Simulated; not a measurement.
**As: geometry relaxation (part 1 of 2)**

- system: As (P4/mmm, 4 atoms in the cell)
- method: DFT PBE, scalar-relativistic, plane waves, PAW, no spin polarisation

The structure was made by a generator, so it may or may not be a known phase. Figures and captions count atoms from 1; the log counts them from 0 in places.

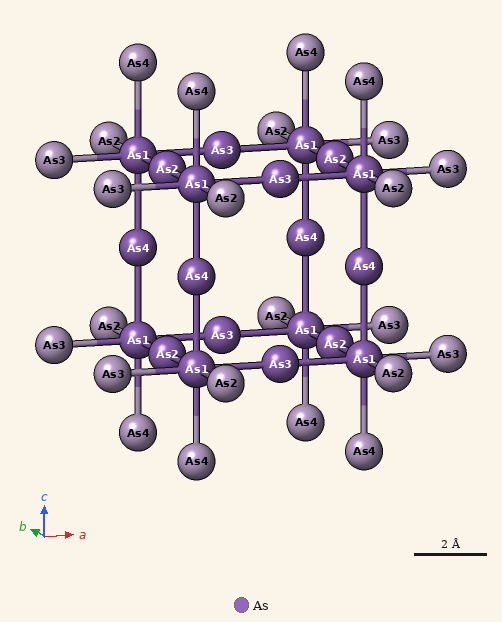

*The structure as given in the input (ball-and-stick view of the cell of the calculation, seen slightly off an axis; neighbours outside the cell are drawn fainter; atoms are numbered from 1 in the order of the input). An atom can appear more than once, as a periodic image.*

Input file:
```yaml
crystal:
  lattice:
    - [4.9386063115, 0.0, 0.0]
    - [0.0, 4.9386063115, 0.0]
    - [0.0, 0.0, 5.2253821847]
  atoms:
    - { symbol: As, position: [0.0, 0.0, 0.0] }
    - { symbol: As, position: [0.0, 0.5, 0.0] }
    - { symbol: As, position: [0.5, 0.0, 0.0] }
    - { symbol: As, position: [0.0, 0.0, 0.5] }
basis:
  ecutwfc: 420
kpoints:
  mp_grid: { grid: [10, 10, 10] }
hamiltonian:
  xc: pbe
scf:
  occupations: { method: gaussian, width: 0.1 }
output:
  forces: true
  stress: true
  eigenvalues: true
relax:
  adjacent_minimum: "off"
  f_tol: 0.01
  max_steps: 80
  cell: { stress_tol: 0.05 }
```

Hardware: 1 thread of Intel Xeon @ 2.50GHz (Skylake/Cascade Lake), 189 GiB of memory available, shared host.

Command:
```bash
dft run input.yaml --threads 1 --pin off --max-ram 2560MiB --backend cpu --events-out ev --progress --plain --runs-dir out
```

Log:
```
Engine: dft, x86_64-unknown-linux-gnu
Pseudopotentials: kind: paw
Pseudopotential: As, paw, valence charge 15, recommended cutoff 420 eV (normal), As.paw
Functional definition: PBE
  parameter kappa = 0.804
  parameter beta = 0.06672455060314922
  exchange = pbe_x(kappa = kappa, mu = beta*pi^2/3)
  correlation = pbe_c(beta = beta)
Crystal: 4 atoms, lattice volume = 127.446 Å³
Basis set: ecut = 420 eV, 2485 PW (Γ), exchange–correlation on 72×72×72 points (8 copies of the dense FFT grid, shifted against one another)
Bands: 36, of which v1, the nominal top of the filled ones, is band 30 counted from 1 (29 counted from 0)
Symmetry: 16 space group operations
Space group: P4/mmm (ITA 123), of the structure as read, at distance tolerance 5.0e-5 Å
k-points: 126 of 1000
Non-local potential: As, projectors of the file, l = 0: 2, l = 1: 2, l = 2: 3, l = 3: 1
PAW form: soft (Blöchl's): semilocal exchange-correlation on the pseudo side does not see the compensation charge
PAW one-centre angular grid: As, 590 points (default); XC on 64 Gauss nodes
Initial density: superposition of atomic densities (neutral atoms: chi_scale 0, normalization atom), corrected by the library's trained network
Initial wavefunctions: pseudopotential atomic-orbital guess
Functional: x = pbe(κ = 0.804, μ = 0.2195149727645171), c = pbe(β = 0.06672455060314922)
SCF iter   1: F=—  HF=-19420.101864 eV  |F-HF|=—  |Δ(HF+E_count)|=         —  Δρ=3.92e-3  dr2=4.21e-2  ethr=1.77e-3  ⟨swp⟩=6.1  Hψ=17478  notcnv=0
preconditioner: auto → LDOS  [metal: Δε(μ)=0.002 eV  Ē_g=8.303 eV  σ=0.100 eV  W_gap=0.01  n_scr=28 (ndim 8)  ℏωp=14.7 eV  f_vac=0.202  D(μ)=3.04/eV (n_scr^D=18)  β→1.0]
SCF iter   2: F=—  HF=-19420.097857 eV  |F-HF|=—  |Δ(HF+E_count)|=   4.01e-3  Δρ=1.13e-3  dr2=2.31e-3  ethr=7.01e-5  ⟨swp⟩=2.0  Hψ=6614  notcnv=0  defer=61
SCF iter   3: F=—  HF=-19420.097746 eV  |F-HF|=—  |Δ(HF+E_count)|=   1.11e-4  Δρ=2.21e-4  dr2=8.00e-5  ethr=3.85e-6  ⟨swp⟩=2.0  Hψ=6612  notcnv=0  defer=61
SCF iter   4: F=—  HF=-19420.097789 eV  |F-HF|=—  |Δ(HF+E_count)|=   4.32e-5  Δρ=7.13e-5  dr2=8.17e-6  ethr=1.33e-7  ⟨swp⟩=2.0  Hψ=8254  notcnv=0  defer=61
SCF iter   5: F=—  HF=-19420.097793 eV  |F-HF|=—  |Δ(HF+E_count)|=   3.35e-6  Δρ=2.82e-5  dr2=1.63e-6  ethr=1.36e-8  ⟨swp⟩=2.0  Hψ=8259  notcnv=0  defer=61
SCF iter   6: F=-19420.097794 eV  HF=-19420.097794 eV  |F-HF|=6.55e-8  |Δ(HF+E_count)|=   1.15e-6  Δρ=6.99e-6  dr2=8.45e-8  ethr=1.67e-10  ⟨swp⟩=5.9  Hψ=20685  notcnv=0
SCF 1 converged in 6 iterations: F = -19420.097794 eV  dr2 = 8.45e-8
  greatest PAW one-centre occupation: 0.999 electrons in one spin orbital (limit 2), on the As atom at site 0 (counted from 0), in its partial waves of l = 2
relax step   1: F+E_penalty+E_count = -19420.09779386 eV  Δ(F+E_penalty+E_count) = +0.000e0 eV  max|allowed force component| = 2.391e-30 eV/Å  Δτ_max = 0.0000 Å  P = +0.652 GPa  Ω = 127.446 Å³  (6 SCF iters, dr2 threshold 1.00e-7 eV, accepted)
Crystal: 4 atoms, lattice volume = 128.110 Å³
Basis set: ecut = 420 eV, 2517 PW (Γ), exchange–correlation on 72×72×72 points (8 copies of the dense FFT grid, shifted against one another)
Initial density: handed on by an earlier stage of this run
Initial wavefunctions: those handed on with the density
iter 1 solved again at ethr=7.03e-6 eV; its pass at ethr=3.10e-3 eV (dr2=4.22e-3 eV) is discarded
SCF iter   1: F=—  HF=-19420.169317 eV  |F-HF|=—  |Δ(HF+E_count)|=         —  Δρ=1.91e-3  dr2=4.92e-3  ethr=7.03e-6  ⟨swp⟩=2.0  Hψ=26290  notcnv=0
preconditioner: auto → LDOS  [metal: Δε(μ)=0.000 eV  Ē_g=8.277 eV  σ=0.100 eV  W_gap=0.00  n_scr=26 (ndim 8)  ℏωp=14.7 eV  f_vac=0.206  D(μ)=2.99/eV (n_scr^D=18)  β→1.0]
SCF iter   2: F=—  HF=-19420.168057 eV  |F-HF|=—  |Δ(HF+E_count)|=   1.26e-3  Δρ=6.08e-4  dr2=4.45e-4  ethr=7.03e-6  ⟨swp⟩=2.0  Hψ=5797  notcnv=0
SCF iter   3: F=—  HF=-19420.167960 eV  |F-HF|=—  |Δ(HF+E_count)|=   9.66e-5  Δρ=7.66e-5  dr2=1.42e-5  ethr=7.41e-7  ⟨swp⟩=2.0  Hψ=8177  notcnv=0
SCF iter   4: F=—  HF=-19420.168007 eV  |F-HF|=—  |Δ(HF+E_count)|=   4.69e-5  Δρ=3.30e-5  dr2=2.70e-6  ethr=2.36e-8  ⟨swp⟩=2.0  Hψ=8321  notcnv=0
SCF iter   5: F=-19420.168007 eV  HF=-19420.168007 eV  |F-HF|=8.32e-8  |Δ(HF+E_count)|=   1.72e-7  Δρ=8.76e-6  dr2=2.14e-7  ethr=6.67e-10  ⟨swp⟩=3.6  Hψ=21572  notcnv=0
SCF 2 converged in 5 iterations: F = -19420.168007 eV  dr2 = 2.14e-7
relax step   2: F+E_penalty+E_count = -19420.16800682 eV  Δ(F+E_penalty+E_count) = -7.021e-2 eV  max|allowed force component| = 6.682e-30 eV/Å  Δτ_max = 0.0000 Å  P = +0.173 GPa  Ω = 128.110 Å³  energy of the carried Pulay correction = -5.332e-5 eV  (5 SCF iters, dr2 threshold 4.00e-7 eV, accepted)
Crystal: 4 atoms, lattice volume = 128.379 Å³
iter 1 solved again at ethr=5.88e-7 eV; its pass at ethr=3.10e-3 eV (dr2=3.53e-4 eV) is discarded
SCF iter   1: F=—  HF=-19420.171589 eV  |F-HF|=—  |Δ(HF+E_count)|=         —  Δρ=5.73e-4  dr2=4.25e-4  ethr=5.88e-7  ⟨swp⟩=2.4  Hψ=25838  notcnv=0
preconditioner: auto → LDOS  [metal: Δε(μ)=0.024 eV  Ē_g=8.271 eV  σ=0.100 eV  W_gap=0.13  n_scr=26 (ndim 8)  ℏωp=14.7 eV  f_vac=0.206  D(μ)=3.07/eV (n_scr^D=18)  β→1.0]
SCF iter   2: F=—  HF=-19420.171492 eV  |F-HF|=—  |Δ(HF+E_count)|=   9.64e-5  Δρ=1.99e-4  dr2=4.71e-5  ethr=5.88e-7  ⟨swp⟩=2.0  Hψ=5796  notcnv=0
SCF iter   3: F=—  HF=-19420.171530 eV  |F-HF|=—  |Δ(HF+E_count)|=   3.72e-5  Δρ=1.82e-5  dr2=6.36e-7  ethr=7.85e-8  ⟨swp⟩=2.0  Hψ=6020  notcnv=0
SCF iter   4: F=-19420.171530 eV  HF=-19420.171530 eV  |F-HF|=1.10e-7  |Δ(HF+E_count)|=   2.67e-7  Δρ=7.56e-6  dr2=1.76e-7  ethr=6.67e-10  ⟨swp⟩=5.8  Hψ=19565  notcnv=0
SCF 3 converged in 4 iterations: F = -19420.171530 eV  dr2 = 1.76e-7
relax step   3: F+E_penalty+E_count = -19420.17152974 eV  Δ(F+E_penalty+E_count) = -3.523e-3 eV  max|allowed force component| = 0.000e0 eV/Å  Δτ_max = 0.0000 Å  P = +0.078 GPa  Ω = 128.379 Å³  energy of the carried Pulay correction = -7.612e-5 eV  (4 SCF iters, dr2 threshold 4.00e-7 eV, accepted)
Crystal: 4 atoms, lattice volume = 128.710 Å³
iter 1 solved again at ethr=1.19e-8 eV; its pass at ethr=3.10e-3 eV (dr2=7.12e-6 eV) is discarded
SCF iter   1: F=—  HF=-19420.171507 eV  |F-HF|=—  |Δ(HF+E_count)|=         —  Δρ=5.35e-5  dr2=5.90e-6  ethr=1.19e-8  ⟨swp⟩=3.1  Hψ=25410  notcnv=0
preconditioner: auto → LDOS  [metal: Δε(μ)=0.025 eV  Ē_g=8.260 eV  σ=0.100 eV  W_gap=0.14  n_scr=26 (ndim 8)  ℏωp=14.6 eV  f_vac=0.207  D(μ)=3.10/eV (n_scr^D=18)  β→1.0]
SCF iter   2: F=—  HF=-19420.171555 eV  |F-HF|=—  |Δ(HF+E_count)|=   4.85e-5  Δρ=1.54e-5  dr2=2.93e-7  ethr=9.84e-9  ⟨swp⟩=2.0  Hψ=8082  notcnv=0
SCF iter   3: F=—  HF=-19420.171555 eV  |F-HF|=—  |Δ(HF+E_count)|=   8.05e-9  Δρ=5.55e-6  dr2=1.02e-7  ethr=2.81e-11  ⟨swp⟩=6.5  Hψ=22694  notcnv=0
SCF iter   4: F=-19420.171555 eV  HF=-19420.171555 eV  |F-HF|=6.22e-9  |Δ(HF+E_count)|=   5.28e-8  Δρ=2.06e-6  dr2=1.18e-8  ethr=2.81e-11  ⟨swp⟩=3.1  Hψ=20827  notcnv=0
SCF 4 converged in 4 iterations: F = -19420.171555 eV  dr2 = 1.18e-8
relax step   4: F+E_penalty+E_count = -19420.17155513 eV  Δ(F+E_penalty+E_count) = -2.539e-5 eV  max|allowed force component| = 3.698e-31 eV/Å  Δτ_max = 0.0000 Å  P = -0.023 GPa  Ω = 128.710 Å³  energy of the carried Pulay correction = -1.074e-4 eV  (4 SCF iters, dr2 threshold 1.68e-8 eV, accepted)
Initial wavefunctions: pseudopotential atomic-orbital guess (no wavefunctions were taken with the density)
iter 1 solved again at ethr=2.26e-8 eV; its pass at ethr=3.10e-3 eV (dr2=1.35e-5 eV) is discarded
SCF iter   1: F=—  HF=-19420.171655 eV  |F-HF|=—  |Δ(HF+E_count)|=         —  Δρ=2.93e-5  dr2=6.82e-8  ethr=2.26e-8  ⟨swp⟩=3.2  Hψ=27910  notcnv=0
preconditioner: auto → LDOS  [metal: Δε(μ)=0.025 eV  Ē_g=8.260 eV  σ=0.100 eV  W_gap=0.14  n_scr=26 (ndim 8)  ℏωp=14.6 eV  f_vac=0.207  D(μ)=3.09/eV (n_scr^D=18)  β→1.0]
SCF iter   2: F=—  HF=-19420.171751 eV  |F-HF|=—  |Δ(HF+E_count)|=   9.64e-5  Δρ=2.85e-6  dr2=5.83e-9  ethr=1.14e-10  ⟨swp⟩=2.0  Hψ=8399  notcnv=0
SCF iter   3: F=—  HF=-19420.171751 eV  |F-HF|=—  |Δ(HF+E_count)|=   9.38e-8  Δρ=1.43e-6  dr2=1.77e-9  ethr=9.71e-12  ⟨swp⟩=2.0  Hψ=8383  notcnv=0
SCF iter   4: F=—  HF=-19420.171751 eV  |F-HF|=—  |Δ(HF+E_count)|=   6.84e-8  Δρ=3.63e-7  dr2=1.89e-10  ethr=2.96e-12  ⟨swp⟩=2.0  Hψ=8335  notcnv=0
SCF iter   5: F=-19420.171751 eV  HF=-19420.171751 eV  |F-HF|=7.28e-12  |Δ(HF+E_count)|=   2.74e-9  Δρ=9.30e-8  dr2=1.92e-11  ethr=1.00e-12  ⟨swp⟩=5.2  Hψ=17232  notcnv=0
SCF 5 converged in 5 iterations: F = -19420.171751 eV  dr2 = 1.92e-11
relax step   5: F+E_penalty+E_count = -19420.17175093 eV  Δ(F+E_penalty+E_count) = -1.958e-4 eV  max|allowed force component| = 3.081e-31 eV/Å  Δτ_max = 0.0000 Å  P = -0.021 GPa  Ω = 128.710 Å³  stress off target by 2.45e-2 GPa  SCF on the basis re-selected at this cell (its energy is not comparable with the rows above)  (5 SCF iters)
```

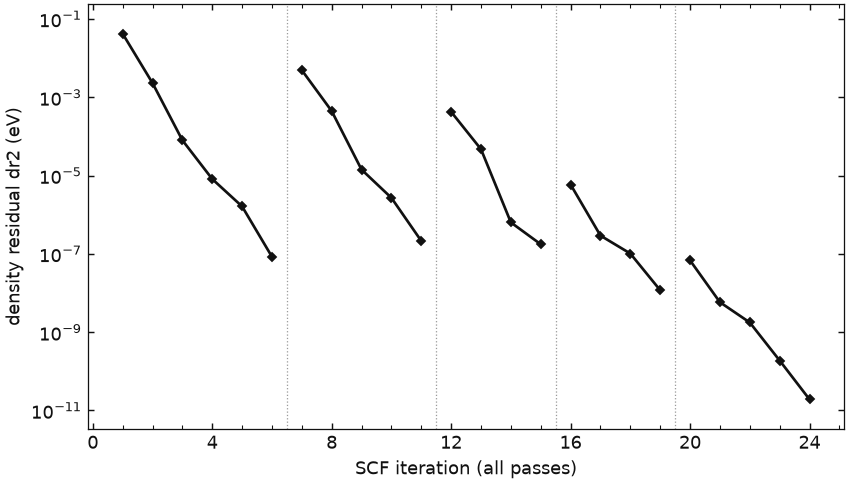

*Convergence of the self-consistent field: density residual dr2 against the SCF iteration. The dotted lines part the SCF passes of the relaxation: geometry steps, rejected trials and re-solves on a re-selected basis.*

The 5 passes take 4 to 6 iterations each, 24 in all.

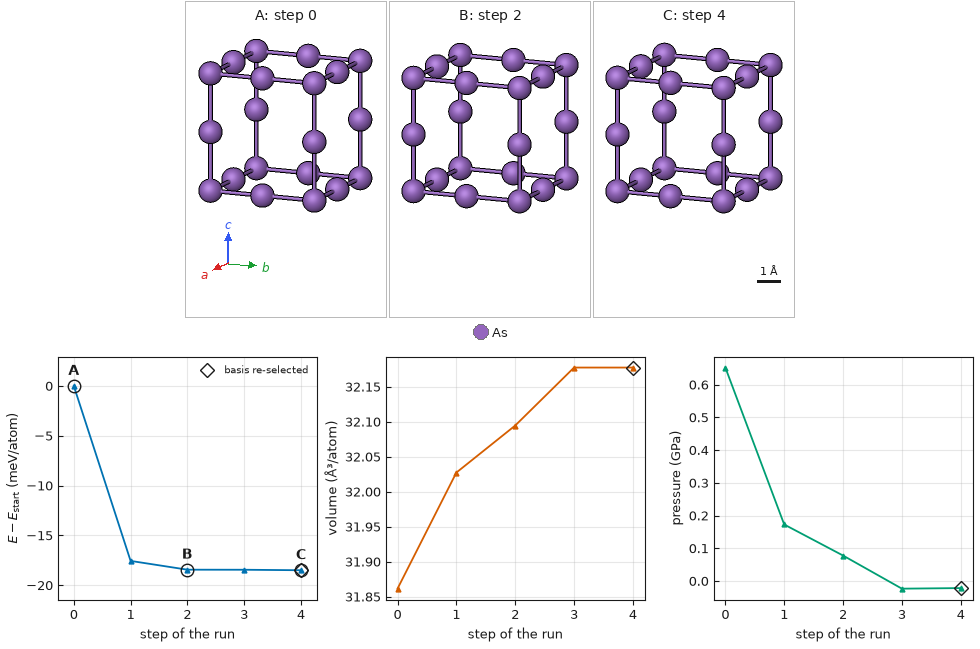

*Frames of the relaxation (ball-and-stick view of the cell of the calculation, seen slightly off an axis) above the curves, on which the letters mark them (the first geometry is step 0 here and step 1 in the log).*

Time and hardware: the PBE cell relaxation behind this (4 atoms in its input) needed 4.7 min of wall time on one thread of Intel Xeon at 2.5 GHz (Skylake/Cascade Lake). The machine was shared, so the time is rough. The program was a development build.
